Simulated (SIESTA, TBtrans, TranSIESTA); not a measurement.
# Green-function transport: two Na(100) faces with their outer planes 2.6 Å apart, first of a series, part 3 of 4

How does the conductance change along a series of junctions, the first being two Na(100) faces with their outer planes 2.6 Å apart? The current runs along the third cell vector; the first and last atoms are layers of the leads.

SIESTA 5.4.2, TranSIESTA 5.4.2 and TBtrans 5.4.2; LDA, numerical atomic orbitals (SZP), PseudoDojo norm-conserving files converted to PSML; Green functions with half-infinite leads (the session's first sound run).

So far, transmission at the Fermi level: step 4 (transmission at zero bias, case gap 2.6 Å) 1.13; step 6 (another cell, case gap 3.1 Å) 0.955; step 8 (another cell, case gap 3.6 Å) 0.766. Also open channels of the lead: 1.23 in steps 4, 6 and 8.

**9. Self-consistent junction, 0 V, case gap 4.1 Å**

This step: LDA, numerical atomic orbitals (SZP), PseudoDojo norm-conserving files converted to PSML; open system by non-equilibrium Green functions (TranSIESTA 5.4.2).

Changed here: gap 4.1 Å.

Contents of DEV.fdf:

```
SystemLabel DEV
NumberOfAtoms 12
NumberOfSpecies 1
%block ChemicalSpeciesLabel
  1 11 Na
%endblock ChemicalSpeciesLabel
LatticeConstant 1.0 Ang
%block LatticeVectors
  4.200000 0.000000 0.000000
  0.000000 4.200000 0.000000
  0.000000 0.000000 27.200000
%endblock LatticeVectors
AtomicCoordinatesFormat Ang
%block AtomicCoordinatesAndAtomicSpecies
  0.000000 0.000000 1.050000 1
  2.100000 2.100000 3.150000 1
  0.000000 0.000000 5.250000 1
  2.100000 2.100000 7.350000 1
  0.000000 0.000000 9.450000 1
  2.100000 2.100000 11.550000 1
  0.000000 0.000000 15.650000 1
  2.100000 2.100000 17.750000 1
  0.000000 0.000000 19.850000 1
  2.100000 2.100000 21.950000 1
  0.000000 0.000000 24.050000 1
  2.100000 2.100000 26.150000 1
%endblock AtomicCoordinatesAndAtomicSpecies
XC.Functional LDA
XC.Authors PW92
PAO.BasisSize SZP
PAO.EnergyShift 0.01 Ry
PAO.SplitNorm 0.15
Mesh.Cutoff 300 Ry
ElectronicTemperature 300 K
Spin non-polarized
MaxSCFIterations 200
SCF.MustConverge true
SCF.DM.Tolerance 0.002
SCF.H.Tolerance 0.03 eV
TS.SCF.DM.Tolerance 0.0001
TS.SCF.H.Tolerance 2.205e-04 Ry
SCF.Mixer.Method Pulay
SCF.Mixer.Weight 0.05
SCF.Mixer.History 10
WriteMullikenPop 1
%block kgrid.MonkhorstPack
  6 0 0 0.0
  0 6 0 0.0
  0 0 2 0.0
%endblock kgrid.MonkhorstPack
%block TS.Elecs
  Left
  Right
%endblock TS.Elecs
%block TS.Elec.Left
  HS ELEC.TSHS
  DM-init bulk
  chemical-potential Left
  semi-inf-direction -A3
  electrode-position 1
  bulk true
  Eta 0.0001 eV
  Out-of-core true
  tbt.Out-of-core false
%endblock TS.Elec.Left
%block TS.Elec.Right
  HS ELEC.TSHS
  DM-init bulk
  chemical-potential Right
  semi-inf-direction +A3
  electrode-position end -1
  bulk true
  Eta 0.0001 eV
  Out-of-core true
  tbt.Out-of-core false
%endblock TS.Elec.Right
%block TS.ChemPots
  Left
  Right
%endblock TS.ChemPots
%block TS.ChemPot.Left
  mu V/2
  contour.eq
    begin
      C-Left
      T-Left
    end
%endblock TS.ChemPot.Left
%block TS.Contour.C-Left
  part circle
  from -80.0 eV + V/2 to -10 kT + V/2
  points 40
  method g-legendre
%endblock TS.Contour.C-Left
%block TS.Contour.T-Left
  part tail
  from prev to inf
  points 10
  method g-fermi
%endblock TS.Contour.T-Left
%block TS.ChemPot.Right
  mu -V/2
  contour.eq
    begin
      C-Right
      T-Right
    end
%endblock TS.ChemPot.Right
%block TS.Contour.C-Right
  part circle
  from -80.0 eV - V/2 to -10 kT - V/2
  points 40
  method g-legendre
%endblock TS.Contour.C-Right
%block TS.Contour.T-Right
  part tail
  from prev to inf
  points 10
  method g-fermi
%endblock TS.Contour.T-Right
TS.Elecs.Neglect.Principal true
TS.Contours.Eq.Pole 2.5 eV
%block TS.Contours.nEq
  neq
%endblock TS.Contours.nEq
%block TS.Contour.nEq.neq
  part line
  from -|V|/2 - 5 kT to |V|/2 + 5 kT
  delta 0.02 eV
  method mid-rule
%endblock TS.Contour.nEq.neq
Diag.ParallelOverK true
SaveElectrostaticPotential true
DM.UseSaveDM true
SolutionMethod transiesta
TS.Voltage 0 eV
TS.SCF.dQ.Converge false
TS.Contours.nEq.Eta 0.005 eV
```

The run is started by

```
> OMP_NUM_THREADS=1 mpirun -n 4 siesta DEV.fdf > s3.scf0.out
```

The program printed:

```text
[...]
initatomlists: Number of atoms, orbitals, and projectors:     12    96    96
siesta: k-grid: Number of k-points = 46
ts: Voltage                                         =    0.0000 Volts
Attempting to read DM, EDM from TSDE file... Failed...
Attempting to read DM from file... Failed...
InitMesh: MESH = 48 x 48 x 288 = 663552
[...]
iscf     Eharris(eV)        E_KS(eV)     FreeEng(eV)     dDmax    Ef(eV) dHmax(eV)
[...]
ts-scf:   11   -17689.747416   -17689.732953   -17689.732953  0.000257 -3.412515  0.012248
[...]
ts-scf:   13   -17689.721493   -17689.729262   -17689.729262  0.000122 -3.412515  0.000141
ts-q:    35.745    35.813     0.220    35.813     0.220 -0.231E-02
ts-scf:   14   -17689.727349   -17689.728313   -17689.728313  0.000013 -3.412515  0.002082
[...]
SCF Convergence by DM+H criterion
max |DM_out - DM_in|         :     0.0000128054
max |H_out - H_in|      (eV) :     0.0020815947
     Q(TS) - Q(dev)          :    -0.0023082562
SCF cycle converged after 14 iterations
Total charge                  [Q]  :    107.99769
Excess charge                [dQ]  : -2.30826E-03
siesta:         Total =  -14886.070476
siesta:         Fermi =      -3.412515
Job completed
```

Elapsed: 24 s, on 4 MPI ranks of Arm Neoverse N1, shared host; peak memory 0.85 GiB.

The potential energy less E_F, planar mean oscillates, so the rows of the table below give means over windows of 2.08 Å about each position, cut where the curve ends. Its maxima inside the range that stand out by 2 % of the span (Å: eV): 2.1: 0.900, 4.2: 0.889, 6.3: 0.882, 8.4: 0.910, 10.5: 0.840, 13.6: 2.74, 16.7: 0.841, 18.8: 0.912, 20.9: 0.884, 23.0: 0.890, 25.1: 0.900. Its minima: 1.0: -2.90, 3.1: -2.89, 5.3: -2.89, 7.4: -2.91, 9.4: -2.86, 11.5: -3.06, 15.7: -3.06, 17.8: -2.86, 19.8: -2.90, 21.9: -2.88, 24.1: -2.89, 26.2: -2.90.

Electrostatic, planar mean. The potential energy less E_F, planar mean by z; means over each step:

```tsv
z (Å)	potential energy less E_F, planar mean (eV)
1.04	-0.577
3.12	-0.581
5.20	-0.589
7.28	-0.586
9.36	-0.557
11.44	-0.605
13.52	2.39
15.60	-0.540
17.68	-0.561
19.76	-0.582
21.84	-0.588
23.92	-0.580
26.00	-0.576
```

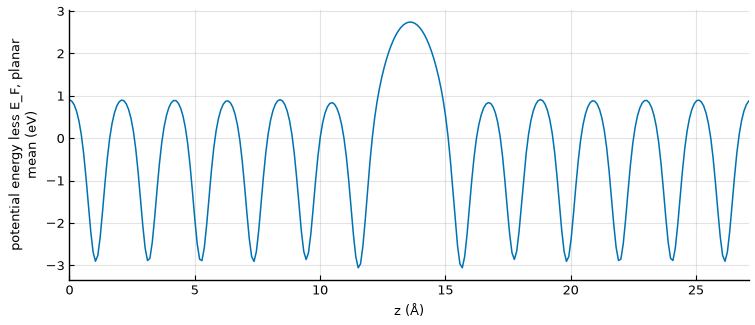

Potential energy less E_F, planar mean, plotted against z.

The open region is not held to a fixed charge; it ends 0.0023 electron under neutrality, which is small.

**10. T(E) at 0 V, case gap 4.1 Å**

This step: LDA, numerical atomic orbitals (SZP), PseudoDojo norm-conserving files converted to PSML; open system by non-equilibrium Green functions (TBtrans 5.4.2).

Contents of TBT.fdf:

```
TS.Voltage 0 eV
%block TBT.k
  12 0 0 0.0
  0 12 0 0.0
  0 0 1 0.0
%endblock TBT.k
%block TBT.Contour.line
  from -1.02 eV to 1.02 eV
  delta 0.04 eV
  method mid-rule
%endblock TBT.Contour.line
TBT.T.Bulk true
TBT.DOS.Gf true
TBT.T.Eig 0
TBT.Elecs.Eta 0.0001 eV
%include DEV.fdf
```

The run is started by

```
> OMP_NUM_THREADS=1 mpirun -n 4 tbtrans TBT.fdf > s3.tbt0.out
```

The program printed:

```text
[set-up: chosen lines alone; mixer, timer, moment and ruler lines and repeats of a warning are left out throughout]
                           *  WELCOME TO TBtrans  *
reinit: Reading from file TBT.fdf
reinit: System Label: DEV
tbt: Number of transport k-points = 74
tbt: Electronic temperature (reference)             =  300.0000 K
tbt: No applied bias
tbt:           >> Electrodes <<
tbt: >> Left
tbt:   Chemical shift                               =    0.000000 eV
tbt:   Electronic temperature                       =  300.000000 K
[...]
tbt:   Chemical shift                               =    0.000000 eV
tbt:   Electronic temperature                       =  300.000000 K
tbt:   Electrode self-energy imaginary Eta          =  0.1000E-03 eV
ts:              >> TBtrans contour <<
 Left principal cell is perfect!
 Right principal cell is perfect!
Region (4): [A]-device
  [ 5 -- 8 ]
  [ 1 -- 4 ]
  [ 5 -- 7 ]
  [ 9 -- 12 ]
  [ 6 -- 8 ]
Region (2): [TRI] device region
tbt: [memory] sum of electrode and sparse: 805.750 kB
tbt: Estimated file size of DEV.TBT.nc: 1.430 MB
[...]
Currents (ensure entire Fermi function window):
Left -> Right, V [V] / I [A]:  0.00000     V /  0.00000     A
Left -> Right, V [V] / P [W]:  0.00000     V /  0.00000     W
```

Elapsed: 9.6 s, on 4 MPI ranks; peak memory 0.18 GiB.

One spin. Table of transmission by energy, zero at the Fermi level:

```tsv
energy (eV)	transmission
-1.000	0.280
-0.800	0.334
-0.600	0.393
-0.400	0.454
-0.200	0.517
0.000	0.584
0.200	0.652
0.400	0.721
0.600	0.792
0.800	0.852
1.000	0.754
```

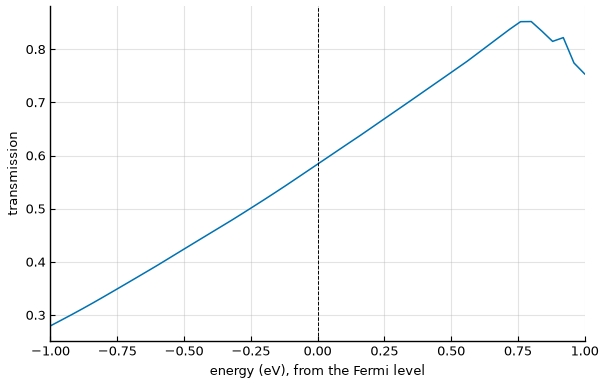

Transmission against energy.

The conductance is 0.584 G0, 0.52 times that of the case gap 2.6 Å. By hand: Mott's formula S = −(π²k²T/3e) d ln T/dE has the factor 7.33 µV/K × eV at 300 K; T(−0.05 eV) = 0.5668 and T(+0.05 eV) = 0.6007 give a slope of 0.581 per eV and S ≈ -4.26 µV/K, against -4.25 from the full integral. Per area that is a resistance of 0.00390 Ω µm², or 2.05 fΩ m² once the contact resistance of the lead's 1.229 channels (thermal mean) is taken off.

**11. The junction at zero bias, case gap 4.6 Å**

This step: LDA, numerical atomic orbitals (SZP), PseudoDojo norm-conserving files converted to PSML; open system by non-equilibrium Green functions (TranSIESTA 5.4.2).

Changed here: gap 4.6 Å.

Changes to DEV.fdf since step 9:

```diff
@@ -10,3 +10,3 @@
   0.000000 4.200000 0.000000
-  0.000000 0.000000 27.200000
+  0.000000 0.000000 27.700000
 %endblock LatticeVectors
@@ -20,8 +20,8 @@
   2.100000 2.100000 11.550000 1
-  0.000000 0.000000 15.650000 1
-  2.100000 2.100000 17.750000 1
-  0.000000 0.000000 19.850000 1
-  2.100000 2.100000 21.950000 1
-  0.000000 0.000000 24.050000 1
-  2.100000 2.100000 26.150000 1
+  0.000000 0.000000 16.150000 1
+  2.100000 2.100000 18.250000 1
+  0.000000 0.000000 20.350000 1
+  2.100000 2.100000 22.450000 1
+  0.000000 0.000000 24.550000 1
+  2.100000 2.100000 26.650000 1
 %endblock AtomicCoordinatesAndAtomicSpecies
```

The run is started by

```
> OMP_NUM_THREADS=1 mpirun -n 4 siesta DEV.fdf > s4.scf0.out
```

The program printed:

```text
[...]
initatomlists: Number of atoms, orbitals, and projectors:     12    96    96
siesta: k-grid: Number of k-points = 46
ts: Voltage                                         =    0.0000 Volts
Attempting to read DM, EDM from TSDE file... Failed...
Attempting to read DM from file... Failed...
InitMesh: MESH = 48 x 48 x 300 = 691200
[...]
iscf     Eharris(eV)        E_KS(eV)     FreeEng(eV)     dDmax    Ef(eV) dHmax(eV)
[...]
ts-scf:   10   -17689.709309   -17689.709334   -17689.709334  0.000052 -3.412222  0.018575
[...]
mix: Pulay -- inversion failed, > SVD [rank/size] 8 / 9
ts-q:    35.740    35.813     0.222    35.813     0.222 -0.218E-02
ts-scf:   13   -17689.693162   -17689.692682   -17689.692682  0.000005 -3.412222  0.000028
[...]
SCF Convergence by DM+H criterion
max |DM_out - DM_in|         :     0.0000052826
max |H_out - H_in|      (eV) :     0.0000281175
     Q(TS) - Q(dev)          :    -0.0021755588
SCF cycle converged after 13 iterations
Total charge                  [Q]  :    107.99782
Excess charge                [dQ]  : -2.17556E-03
siesta:         Total =  -14886.034845
siesta:         Fermi =      -3.412222
Job completed
```

Run time: 27 s. Hardware: 4 MPI ranks; peak memory 0.85 GiB.

The potential energy less E_F, planar mean oscillates, so the rows of the table below give means over windows of 2.12 Å about each position, cut where the curve ends. Its maxima inside the range that stand out by 2 % of the span (Å: eV): 2.1: 0.900, 4.2: 0.890, 6.3: 0.885, 8.4: 0.909, 10.4: 0.848, 13.8: 2.82, 17.3: 0.848, 19.3: 0.909, 21.4: 0.885, 23.5: 0.890, 25.6: 0.900. Its minima: 1.0: -2.88, 3.1: -2.91, 5.3: -2.91, 7.4: -2.88, 9.4: -2.84, 11.5: -3.08, 16.2: -3.08, 18.3: -2.84, 20.3: -2.88, 22.4: -2.91, 24.6: -2.91, 26.7: -2.88.

Electrostatic, planar mean. The potential energy less E_F, planar mean by z; means over each step:

```tsv
z (Å)	potential energy less E_F, planar mean (eV)
1.06	-0.550
3.18	-0.553
5.30	-0.561
7.42	-0.555
9.54	-0.534
11.66	-0.503
13.78	2.56
15.90	-0.416
18.02	-0.541
20.14	-0.555
22.26	-0.563
24.38	-0.555
26.50	-0.551
```

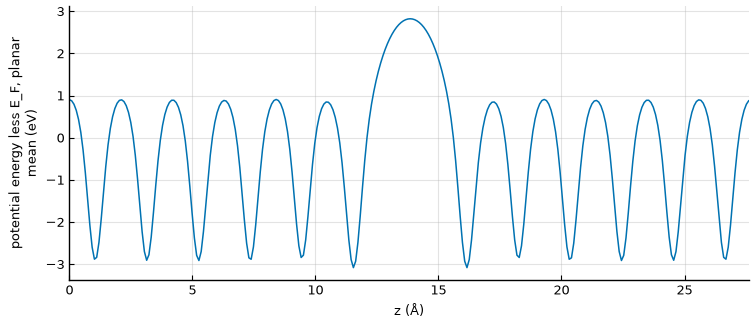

Potential energy less E_F, planar mean against z.

The open region is not held to a fixed charge; it ends 0.0022 electron under neutrality, which is small.

**12. Transmission at zero bias, case gap 4.6 Å**

This step: LDA, numerical atomic orbitals (SZP), PseudoDojo norm-conserving files converted to PSML; open system by non-equilibrium Green functions (TBtrans 5.4.2).

TBT.fdf is that of step 10.

The run is started by

```
> OMP_NUM_THREADS=1 mpirun -n 4 tbtrans TBT.fdf > s4.tbt0.out
```

The program printed:

```text
[set-up: chosen lines alone; mixer, timer, moment and ruler lines and repeats of a warning are left out throughout]
                           *  WELCOME TO TBtrans  *
reinit: Reading from file TBT.fdf
reinit: System Label: DEV
tbt: Number of transport k-points = 74
tbt: Electronic temperature (reference)             =  300.0000 K
tbt: No applied bias
tbt:           >> Electrodes <<
tbt: >> Left
tbt:   Chemical shift                               =    0.000000 eV
tbt:   Electronic temperature                       =  300.000000 K
[...]
tbt:   Chemical shift                               =    0.000000 eV
tbt:   Electronic temperature                       =  300.000000 K
tbt:   Electrode self-energy imaginary Eta          =  0.1000E-03 eV
ts:              >> TBtrans contour <<
 Left principal cell is perfect!
 Right principal cell is perfect!
Region (4): [A]-device
  [ 5 -- 8 ]
  [ 1 -- 4 ]
  [ 5 -- 6 ]
  [ 9 -- 12 ]
  [ 7 -- 8 ]
Region (3): [TRI] device region
tbt: [memory] sum of electrode and sparse: 792.625 kB
tbt: Estimated file size of DEV.TBT.nc: 1.430 MB
[...]
Currents (ensure entire Fermi function window):
Left -> Right, V [V] / I [A]:  0.00000     V /  0.00000     A
Left -> Right, V [V] / P [W]:  0.00000     V /  0.00000     W
```

Elapsed: 9.6 s, on 4 MPI ranks; peak memory 0.19 GiB.

One spin. Table of transmission by energy, zero at the Fermi level:

```tsv
energy (eV)	transmission
-1.000	0.167
-0.920	0.183
-0.800	0.208
-0.720	0.227
-0.600	0.255
-0.520	0.276
-0.400	0.307
-0.320	0.329
-0.200	0.363
-0.120	0.386
0.000	0.423
0.120	0.460
0.200	0.486
0.320	0.525
0.400	0.552
0.480	0.579
0.600	0.621
0.720	0.667
0.800	0.690
0.880	0.676
0.920	0.692
1.000	0.640
```

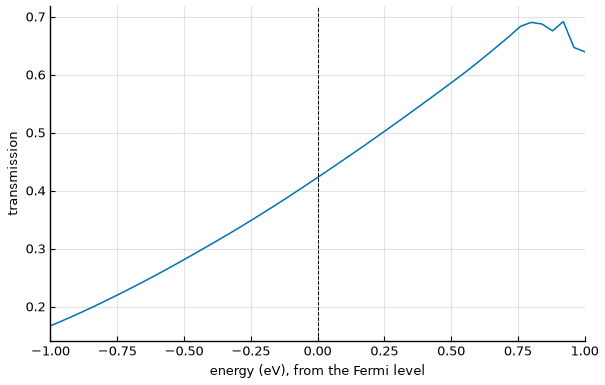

Transmission, plotted against energy.

The conductance is 0.423 G0, 0.37 times that of the case gap 2.6 Å. Per area that is a resistance of 0.00539 Ω µm², or 3.53 fΩ m² once the contact resistance of the lead's 1.229 channels (thermal mean) is taken off.

**13. The junction at zero bias, case gap 5.2 Å**

This step: LDA, numerical atomic orbitals (SZP), PseudoDojo norm-conserving files converted to PSML; open system by non-equilibrium Green functions (TranSIESTA 5.4.2).

Changed here: gap 5.2 Å.

Changes to DEV.fdf since step 11:

```diff
@@ -10,3 +10,3 @@
   0.000000 4.200000 0.000000
-  0.000000 0.000000 27.700000
+  0.000000 0.000000 28.300000
 %endblock LatticeVectors
@@ -20,8 +20,8 @@
   2.100000 2.100000 11.550000 1
-  0.000000 0.000000 16.150000 1
-  2.100000 2.100000 18.250000 1
-  0.000000 0.000000 20.350000 1
-  2.100000 2.100000 22.450000 1
-  0.000000 0.000000 24.550000 1
-  2.100000 2.100000 26.650000 1
+  0.000000 0.000000 16.750000 1
+  2.100000 2.100000 18.850000 1
+  0.000000 0.000000 20.950000 1
+  2.100000 2.100000 23.050000 1
+  0.000000 0.000000 25.150000 1
+  2.100000 2.100000 27.250000 1
 %endblock AtomicCoordinatesAndAtomicSpecies
```

The run is started by

```
> OMP_NUM_THREADS=1 mpirun -n 4 siesta DEV.fdf > s5.scf0.out
```

The program printed:

```text
[...]
initatomlists: Number of atoms, orbitals, and projectors:     12    96    96
siesta: k-grid: Number of k-points = 46
ts: Voltage                                         =    0.0000 Volts
Attempting to read DM, EDM from TSDE file... Failed...
Attempting to read DM from file... Failed...
InitMesh: MESH = 48 x 48 x 300 = 691200
[...]
iscf     Eharris(eV)        E_KS(eV)     FreeEng(eV)     dDmax    Ef(eV) dHmax(eV)
[...]
ts-scf:    9   -17689.640229   -17689.659736   -17689.659736  0.000534 -3.408710  0.001883
[...]
ts-scf:   11   -17689.644366   -17689.654313   -17689.654313  0.000071 -3.408710  0.007297
ts-q:    35.740    35.813     0.223    35.813     0.223 -0.142E-02
ts-scf:   12   -17689.665790   -17689.659996   -17689.659996  0.000054 -3.408710  0.000668
[...]
SCF Convergence by DM+H criterion
max |DM_out - DM_in|         :     0.0000538895
max |H_out - H_in|      (eV) :     0.0006682965
     Q(TS) - Q(dev)          :    -0.0014166505
SCF cycle converged after 12 iterations
Total charge                  [Q]  :    107.99858
Excess charge                [dQ]  : -1.41665E-03
siesta:         Total =  -14886.002159
siesta:         Fermi =      -3.408710
Job completed
```

It took 26 s on 4 MPI ranks; peak memory 0.85 GiB.

The potential energy less E_F, planar mean oscillates, so the rows of the table below give means over windows of 2.08 Å about each position, cut where the curve ends. Its maxima inside the range that stand out by 2 % of the span (Å: eV): 2.1: 0.897, 4.2: 0.889, 6.3: 0.887, 8.4: 0.904, 10.5: 0.863, 14.2: 2.80, 17.8: 0.863, 19.9: 0.904, 22.0: 0.887, 24.1: 0.889, 26.2: 0.897. Its minima: 1.0: -2.91, 3.1: -2.88, 5.3: -2.89, 7.4: -2.91, 9.4: -2.86, 11.5: -3.04, 16.8: -3.04, 18.9: -2.86, 20.9: -2.91, 23.0: -2.89, 25.2: -2.88, 27.3: -2.91.

Electrostatic, planar mean. The potential energy less E_F, planar mean by z; means over each step:

```tsv
z (Å)	potential energy less E_F, planar mean (eV)
1.04	-0.581
3.12	-0.583
5.20	-0.588
7.28	-0.583
9.36	-0.558
11.44	-0.631
13.52	2.44
15.60	1.18
17.68	-0.611
19.76	-0.533
21.84	-0.556
23.92	-0.555
26.00	-0.552
28.08	-1.05
```

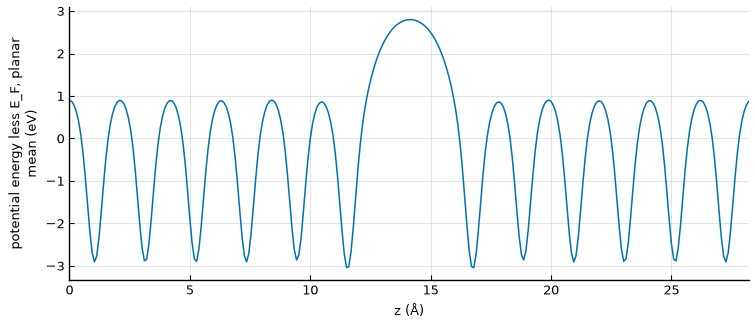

Potential energy less E_F, planar mean, plotted against z.

The open region is not held to a fixed charge; it ends 0.0014 electron under neutrality, which is small.

(Part 3 of 4 ends here.)

[Logs are printed without paths, hosts, clocks, repeated set-up lines and the standing remarks that a program may print on its own settings, such as how far it seeks lower states.]

[Hosts, paths, dates, database ids (printed as entryN), source tags and the programs' standing remarks are cut or masked in the printed files.]

[The hand estimate by Mott's formula is printed only where it lies within 25 % of the full integral.]
